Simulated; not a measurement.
The Rf²⁺ ion in the configuration [Rn] 5f14 7s2. Theory: scalar-relativistic Kohn-Sham, BLYP, spin-polarised, spherical densities, finite nucleus (computed with the in-house radial solver).

Wanted: the screened charge −r V(r) of the Kohn-Sham potential.

Close to the nucleus it reaches 104, near the nuclear charge 104; inside the finite nucleus, left of the plot, it would fall to zero. It falls through 53, midway between the nuclear and the ionic charge, at r = 0.14 bohr, and stands at 2.14 at the end of the plot (r = 8.9 bohr); the net charge is +2. The exact potential would level off one unit above the net charge.

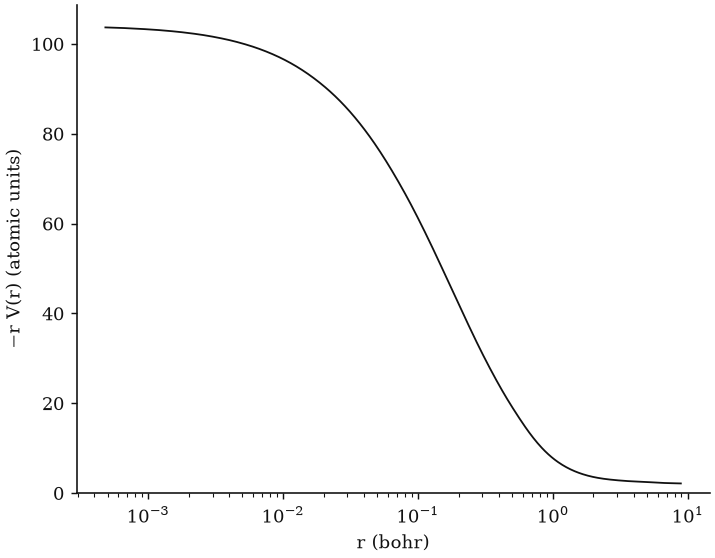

Run time: the run behind this took 0.45 s of wall time on one thread (processor not recorded).
